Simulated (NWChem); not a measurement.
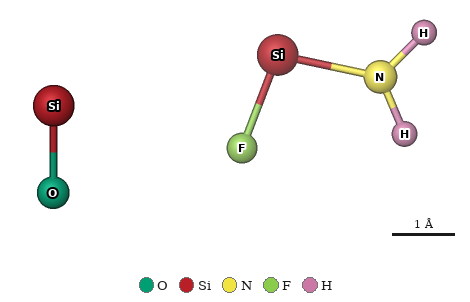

The input geometry (ball-and-stick view, seen at a tilt).

**Single-point calculation of Si$_{2}$NH$_{2}$OF**

The run: single-point calculation of Si$_{2}$NH$_{2}$OF. Method and program: MP2/STO-3G, RHF (NWChem 7.3.0).

## Input file
```
start mol
title "FH2NOSi2 energy"
memory total 2200 mb

geometry units bohr noautosym nocenter noautoz
 O     -1.21074753     0.43747160    -0.61227126
 Si     1.21074753    -0.43747160     0.61227126
 N      4.69270019    -2.21772589   -10.12605964
 Si     4.76099490    -0.45776726    -7.43474949
 F      1.85695827     0.52326516    -7.46061984
 H      3.16685973    -2.43927738   -11.25220413
 H      6.22122407    -3.16274013   -10.75881554
end

basis spherical bse
 * library STO-3G
end

scf
 nopen 0
 rhf
 thresh 1e-08
 maxiter 80
 noprint "final vectors analysis"
end

mp2
 freeze core 13
 tight
end

task mp2 energy
```

Run on 1 thread of AMD EPYC (Zen 3), 16 GiB of memory available, shared host.

Command:
```bash
nwchem mol.nw > mol.out
```

## Output
```
Northwest Computational Chemistry Package (NWChem) 7.3.0
             --------------------------------------------------------

           Job information
           ---------------

    nwchem branch   = 7.3.0
    use scalapack   = T
    input           = mol.nw
    prefix          = mol.
    data base       = ./mol.db
    status          = startup
    nproc           =        1

           Memory information
           ------------------

    heap     =     72089598 doubles =      550.0 Mbytes
    stack    =     72089595 doubles =      550.0 Mbytes
    global   =    144179200 doubles =     1100.0 Mbytes (distinct from heap & stack)
    total    =    288358393 doubles =     2200.0 Mbytes
    verify   = yes
    hardfail = no

           Directory information
           ---------------------

  0 permanent = .
  0 scratch   = .

                                NWChem Input Module
                                -------------------

                                  FH2NOSi2 energy
                                  ---------------

                             Geometry "geometry" -> ""
                             -------------------------

 Output coordinates in a.u. (scale by  1.000000000 to convert to a.u.)

  No.       Tag          Charge          X              Y              Z
 ---- ---------------- ---------- -------------- -------------- --------------
    1 O                    8.0000    -1.21074753     0.43747160    -0.61227126
    2 Si                  14.0000     1.21074753    -0.43747160     0.61227126
    3 N                    7.0000     4.69270019    -2.21772589   -10.12605964
    4 Si                  14.0000     4.76099490    -0.45776726    -7.43474949
    5 F                    9.0000     1.85695827     0.52326516    -7.46061984
    6 H                    1.0000     3.16685973    -2.43927738   -11.25220413
    7 H                    1.0000     6.22122407    -3.16274013   -10.75881554

      Atomic Mass
      -----------

      O                 15.994910
      Si                27.976930
      N                 14.003070
      F                 18.998400
      H                  1.007825

 Effective nuclear repulsion energy (a.u.)     217.6578180237

            Nuclear Dipole moment (a.u.)
            ----------------------------
        X                 Y               Z
 ---------------- ---------------- ----------------
   132.8680233400   -25.4502835400  -260.4518810100

            XYZ format geometry
            -------------------
     7
 geometry
 O                    -0.64070005     0.23150002    -0.32400002
 Si                    0.64070005    -0.23150002     0.32400002
 N                     2.48327018    -1.17357009    -5.35848038
 Si                    2.51941018    -0.24224002    -3.93430028
 F                     0.98266007     0.27690002    -3.94799028
 H                     1.67583012    -1.29081009    -5.95441043
 H                     3.29213024    -1.67365012    -5.69332041

 ==============================================================================
                                internuclear distances
 ------------------------------------------------------------------------------
       center one      |      center two      | atomic units |       a.u.
 ------------------------------------------------------------------------------
    2 Si               |   1 O                |     2.85108  |     2.85108
    4 Si               |   3 N                |     3.21641  |     3.21641
    5 F                |   4 Si               |     3.06537  |     3.06537
    6 H                |   3 N                |     1.90931  |     1.90931
    7 H                |   3 N                |     1.90521  |     1.90521
 ------------------------------------------------------------------------------
                         number of included internuclear distances:          5
 ==============================================================================

 ==============================================================================
                                 internuclear angles
 ------------------------------------------------------------------------------
        center 1       |       center 2       |       center 3       |  degrees
 ------------------------------------------------------------------------------
    4 Si               |   3 N                |   6 H                |   125.03
    4 Si               |   3 N                |   7 H                |   122.16
    6 H                |   3 N                |   7 H                |   112.81
    3 N                |   4 Si               |   5 F                |    98.51
 ------------------------------------------------------------------------------
                            number of included internuclear angles:          4
 ==============================================================================

 Summary of "ao basis" -> "" (spherical)
 ------------------------------------------------------------------------------
       Tag                 Description            Shells   Functions and Types
 ---------------- ------------------------------  ------  ---------------------
 *                           STO-3G                   on all atoms

                      Basis "ao basis" -> "ao basis" (spherical)
                      -----
  [basis functions not shown]

 Summary of "ao basis" -> "ao basis" (spherical)
 ------------------------------------------------------------------------------
       Tag                 Description            Shells   Functions and Types
 ---------------- ------------------------------  ------  ---------------------
 O                           STO-3G                  3        5   2s1p
 Si                          STO-3G                  5        9   3s2p
 N                           STO-3G                  3        5   2s1p
 F                           STO-3G                  3        5   2s1p
 H                           STO-3G                  1        1   1s

                                 NWChem SCF Module
                                 -----------------

                                  FH2NOSi2 energy

  ao basis        = "ao basis"
  functions       =    35
  atoms           =     7
  closed shells   =    27
  open shells     =     0
  charge          =   0.00
  wavefunction    = RHF
  input vectors   = atomic
  output vectors  = ./mol.movecs
  use symmetry    = F
  symmetry adapt  = F

 Summary of "ao basis" -> "ao basis" (spherical)
 ------------------------------------------------------------------------------
       Tag                 Description            Shells   Functions and Types
 ---------------- ------------------------------  ------  ---------------------
 O                           STO-3G                  3        5   2s1p
 Si                          STO-3G                  5        9   3s2p
 N                           STO-3G                  3        5   2s1p
 F                           STO-3G                  3        5   2s1p
 H                           STO-3G                  1        1   1s

 Forming initial guess at       0.0s

      Superposition of Atomic Density Guess
      -------------------------------------

 Sum of atomic energies:        -797.23052860

      Non-variational initial energy
      ------------------------------

 Total energy =    -797.082990
 1-e energy   =   -1551.299016
 2-e energy   =     536.558208
 HOMO         =      -0.102526
 LUMO         =       0.227884

 Starting SCF solution at       0.1s

 ----------------------------------------------
         Quadratically convergent ROHF

 Convergence threshold     :          1.000E-08
 Maximum no. of iterations :           80
 Final Fock-matrix accuracy:          1.000E-10
 ----------------------------------------------

              iter       energy          gnorm     gmax       time
             ----- ------------------- --------- --------- --------
                 1     -797.6988264692  1.45D+00  7.02D-01      0.2
                 2     -797.9332766611  4.22D-01  2.66D-01      0.3
                 3     -797.9458638038  1.36D-01  5.60D-02      0.4
                 4     -797.9484422842  6.83D-03  3.07D-03      0.6
                 5     -797.9484497269  2.53D-05  1.42D-05      1.0
                 6     -797.9484497272  1.32D-09  7.48D-10      1.7

       Final RHF  results
       ------------------

         Total SCF energy =   -797.948449727206
      One-electron energy =  -1550.879871019812
      Two-electron energy =    535.273603268907
 Nuclear repulsion energy =    217.657818023699

        Time for solution =      1.6s

             Final eigenvalues
             -----------------

              1
    1  -67.9133
    2  -67.8580
    3  -25.7893
    4  -20.1076
    5  -15.2328
    6   -5.9144
    7   -5.8778
    8   -3.9323
    9   -3.9320
   10   -3.9303
   11   -3.8949
   12   -3.8940
   13   -3.8939
   14   -1.4070
   15   -1.1511
   16   -1.0479
   17   -0.6029
   18   -0.5803
   19   -0.4752
   20   -0.4620
   21   -0.4209
   22   -0.4059
   23   -0.3171
   24   -0.3030
   25   -0.3027
   26   -0.2797
   27   -0.2400
   28    0.2784
   29    0.2954
   30    0.2959
   31    0.5089
   32    0.5805
   33    0.6738
   34    0.7583
   35    0.7923

 center of mass
 --------------
 x =   2.41346296 y =  -0.41890307 z =  -4.73407212

 moments of inertia (a.u.)
 ------------------
        1988.883780291346         131.007536998995         767.538196228798
         131.007536998995        2401.777305558858        -173.565027468437
         767.538196228798        -173.565027468437         584.211044934512

  Mulliken analysis of the total density
  --------------------------------------

    Atom       Charge   Shell Charges
 -----------   ------   -------------------------------------------------------
    1 O    8     8.49   2.00  1.92  4.57
    2 Si  14    13.51   2.00  2.00  5.90  1.79  1.82
    3 N    7     7.64   2.00  1.53  4.11
    4 Si  14    13.31   2.00  2.00  5.89  1.69  1.73
    5 F    9     9.36   2.00  1.96  5.40
    6 H    1     0.85   0.85
    7 H    1     0.85   0.85

       Multipole analysis of the density wrt the origin
       ------------------------------------------------

     L   x y z        total         open         nuclear
     -   - - -        -----         ----         -------
     0   0 0 0     -0.000000      0.000000     54.000000

     1   1 0 0      0.941293      0.000000    132.868023
     1   0 1 0     -0.490316      0.000000    -25.450284
     1   0 0 1      0.057121      0.000000   -260.451881

     2   2 0 0    -25.843549      0.000000    583.506346
     2   1 1 0      0.156044      0.000000   -133.670364
     2   1 0 1     -5.141603      0.000000  -1039.130157
     2   0 2 0    -24.010281      0.000000     59.989517
     2   0 1 1      2.568077      0.000000    225.292075
     2   0 0 2    -20.630137      0.000000   2243.175706

                   NWChem MP2 Semi-direct Energy/Gradient Module
                   ---------------------------------------------

                                  FH2NOSi2 energy

  Basis functions       =     35
  Molecular orbitals    =     35
  Frozen core           =     13
  Frozen virtuals       =      0
  Active alpha occupied =     14
  Active beta occupied  =     14
  Active alpha virtual  =      8
  Active beta virtual   =      8
  Use MO symmetry       = F
  Use skeleton AO sym   = F

  AO/Fock/Back tols     =   1.0D-11  1.0D-11  1.0D-11

 GA uses MA = F    GA memory limited = T

 Available:
  local mem=  1.26D+08
 global mem=  1.44D+08
 local disk=  0.00D+00
   1 passes of  14:        2097152                       3527                    208542.
   1 passes of  14: M    126154955           G      144176750           F     124057803.

 Semi-direct pass number   1 of   1  for RHF alpha+beta  at        1.7s
 Done moints_semi at        1.9s
 Done maket at        1.9s
 Done multipass loop at        1.9s

          -------------------------------------------
          SCF energy                -797.948449727206
          Correlation energy          -0.240130110995
          Singlet pairs               -0.156482428761
          Triplet pairs               -0.083647682235
          Total MP2 energy          -798.188579838202
          -------------------------------------------

          ---------------------------------------------------
                    Spin Component Scaled (SCS) MP2
          Same spin pairs                     -0.055765121490
          Same spin scaling factor             0.333333333333
          Opposite spin pairs                 -0.184364989506
          Opposite spin scaling fact.          1.200000000000
          SCS-MP2 correlation energy          -0.239826361237
          Total SCS-MP2 energy              -798.188276088443
          ---------------------------------------------------

 -----------------------
 Task  times  cpu:        1.8s     wall:        1.8s
 Total times  cpu:        1.9s     wall:        1.9s
```

## Key numbers

- outcome: converged
- total energy: −798.188580 hartree
- SCF energy: −797.948450 hartree
- correlation energy: −0.240130 hartree
- basis functions: 35
- wall time: 2.5 s
- peak memory: 0.094 GiB
